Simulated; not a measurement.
# Calculations on CH3NS

### Relaxation

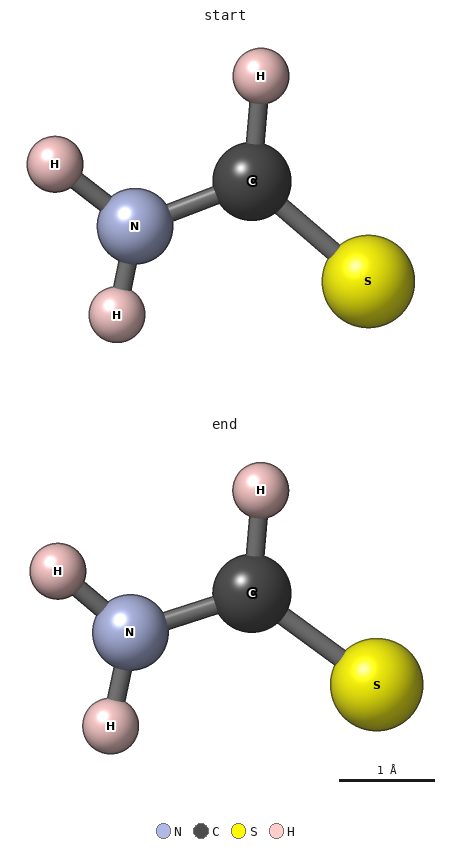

The structure of CH3NS before (top) and after (bottom) a relaxation, at one scale.

Style: ball-and-stick. Shown face on.

The run was meant to prepare an end point of a later path (hydrogen shift) calculation, from a guessed geometry; whether the relaxed structure still is that end point isn't judged here.

Level of theory: RKS r2SCAN/6-31G* in the program.

The input:
```yaml
crystal:
  periodic: [false, false, false]
  atoms:
    - { symbol: "N", position_ang: [-0.5976, -0.094, -0.3369] }
    - { symbol: C, position_ang: [0.5268, 0.1637, 0.302] }
    - { symbol: S, position_ang: [1.5042, -1.0901, 0.6853] }
    - { symbol: H, position_ang: [-0.8378, -0.985, -0.5996] }
    - { symbol: H, position_ang: [-1.2728, 0.6961, -0.6177] }
    - { symbol: H, position_ang: [0.7192, 1.2453, 0.5208] }
basis:
  gaussian: { orbitals: "6-31G*" }
hamiltonian:
  xc: r2scan
relax:
  f_tol: 0.02
  max_steps: 50
output:
  orbitals: {}
```

Launched with:
```bash
dft run input.yaml --threads 1 --pin off --max-ram 2048MiB --backend cpu --events-out ev --progress --plain --runs-dir out
```

Summarise the run.

Answer. S3 moves most after the best rigid fit: 0.11 Å. Largest moves by element: S 0.11 Å, H 0.07 Å, N 0.06 Å, C 0.03 Å. Near-neighbour distances that change, for instance: N1–H5 1.077 → 1.011 Å, N1–H4 0.959 → 1.013 Å, N1–C2 1.319 → 1.344 Å, C2–H6 1.120 → 1.096 Å. Bond angles that change, for instance: N1–C2–S3 118.3° → 125.8°, S3–C2–H6 126.3° → 121.9°, N1–C2–H6 115.5° → 112.3°. The energy falls by 6.28 kcal/mol in 5 accepted moves (6 points after the start). Largest force component: 5.2 eV/Å at the start, 0.0052 eV/Å at the end. The line search rejected the trial step at point 3 of the run, counted from 0. The run took 19 s on 1 thread of Arm Neoverse V2, on a shared host, peak memory 0.13 GiB.

### Relaxation

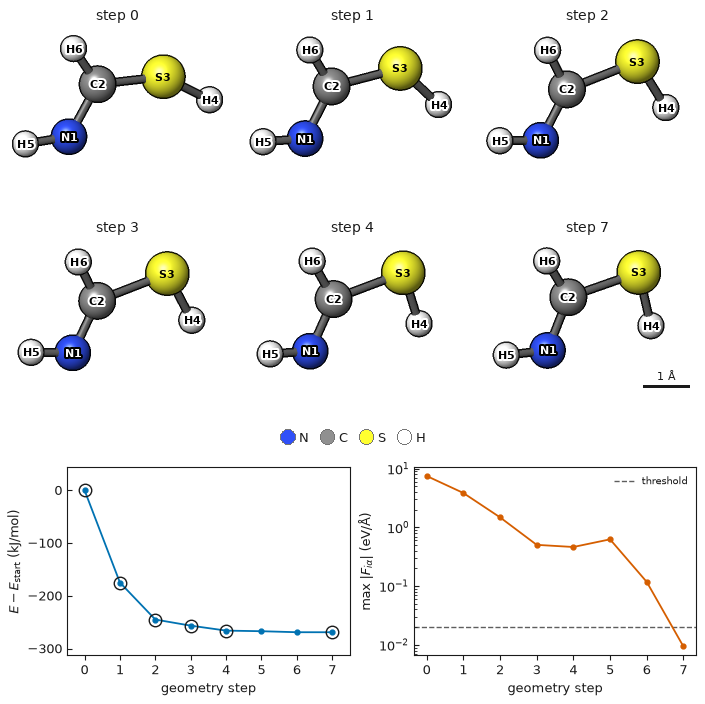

Frames of a relaxation of CH3NS, marked on the history of the run. The picture is a ball-and-stick view, seen at a tilt.

The run was meant to prepare an end point of a later path (hydrogen shift) calculation, from a guessed geometry; whether the relaxed structure still is that end point isn't judged here.

Computed with RKS r2SCAN/6-31G*. (no spin polarisation; force threshold 0.02 eV/Å; at most 50 steps)

Question: Describe the path.

Answer: The energy falls by 269.2 kJ/mol in 7 geometry steps. The largest force component goes from 7.5 to 0.0094 eV/Å. H4 moves most after the best rigid fit: 0.74 Å. By element the largest moves are H 0.74 Å, S 0.38 Å, N 0.23 Å, C 0.04 Å. Among the contacts that change: C2–S3 1.635 → 1.765 Å, N1–H5 1.077 → 1.025 Å, N1–C2 1.319 → 1.273 Å, S3–H4 1.380 → 1.350 Å. Bond angles that change, for instance: C2–S3–H4 150.8° → 94.4°, S3–C2–H6 126.3° → 110.7°, C2–N1–H5 121.2° → 109.6°. From step 0 to 1: S3 moves most (0.19 Å), energy −175.0 kJ/mol. From step 1 to 2: H4 moves most (0.19 Å), energy −70.1 kJ/mol. From step 2 to 3: H4 moves most (0.10 Å), energy −11.6 kJ/mol. From step 3 to 4: H4 moves most (0.20 Å), energy −9.39 kJ/mol. From step 4 to 7: H4 moves most (0.09 Å), energy −3.10 kJ/mol.

```
step  E − E(0), kJ/mol  largest force component, eV/Å
   0              0.00                         7.5296
   1           -175.02                         3.8657
   2           -245.13                         1.4875
   3           -256.70                         0.5051
   4           -266.09                         0.4641
   5           -267.26                         0.6270
   6           -269.15                         0.1181
   7           -269.19                         0.0094
```

### Path

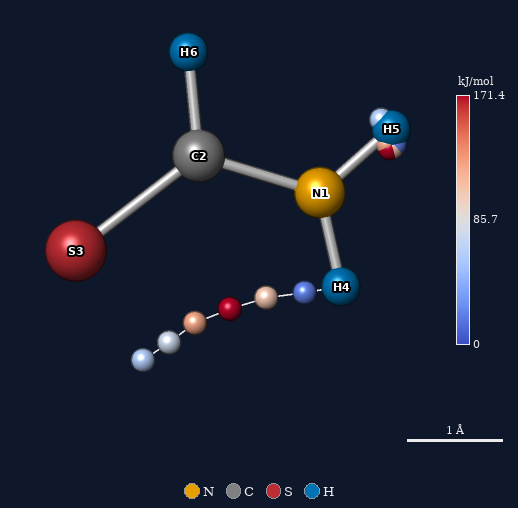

A nudged-elastic-band calculation for CH3NS. Images are numbered from 0 (start) to 6 (end). The start is drawn whole; smaller spheres mark the moving atoms (H) in the later images, joined by lines and coloured by the energy of the image relative to the start. Style: ball-and-stick. Shown face on.

Theory: RKS r2SCAN/6-31G*. Settings: 5 movable images; climbing image; force threshold 0.03 eV/Å; iteration limit 60; starting path through a guess of the saddle point.

Describe the path and its energy.

A hydrogen atom shifts from one atom to another. Breaking: N1–H4 (1.01 → 1.42 at the top → 2.57 Å). Forming: S3–H4 (2.84 → 1.68 at the top → 1.35 Å). Forward barrier 171.4 kJ/mol, backward barrier 108.9 kJ/mol, with image 3 at the top; the reaction energy is +62.5 kJ/mol. The band is converged. At the top, the vibrational analysis gives one imaginary mode (1607i cm⁻¹), as a transition state must have.
